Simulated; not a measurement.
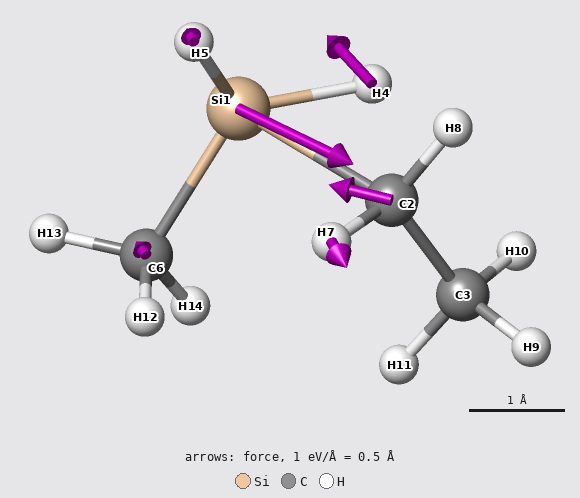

Starting geometry of C3H10Si (started from a transition state, displaced along its imaginary mode) with the computed forces as purple arrows. The picture is a ball-and-stick view, seen from a free direction.

These are results of RKS PBE0-D4/def2-TZVP, not measurements. Settings: force threshold 0.005 eV/Å; at most 200 steps.

> What follows when this structure is relaxed?

It isn't relaxed: the largest force vector, on Si1, is 3.07 eV/Å. The final displacements follow the starting forces only in part (cosine between the two patterns 0.58). The largest move after the best rigid fit is that of H4, 0.88 Å. Largest moves by element: H 0.88 Å, Si 0.40 Å, C 0.13 Å. Among the contacts that change: Si1–C2 2.148 → 1.878 Å, C2–H7 1.079 → 1.096 Å, C2–C3 1.509 → 1.526 Å, C2–H8 1.090 → 1.096 Å. Bond angles that change, for instance: C2–Si1–H4 60.3° → 109.1°, C2–Si1–H5 93.2° → 109.4°, H4–Si1–C6 124.7° → 109.3°. Over 11 accepted moves (13 points after the start) the energy falls by 234.5 kJ/mol. The largest force component goes from 2.4 to 0.0013 eV/Å. The line search rejected the trial steps at points 5, 9 of the run, counted from 0.

The PBE0-D4/def2-TZVP run behind this (14 atoms in its input) needed 33 s (wall time) on 4 threads of Arm Neoverse V2. The command was `dft run in.yaml --threads 4 --pin off --events-out ev --progress --plain --max-ram 9574MiB`. The host was shared, and the program was a development build.
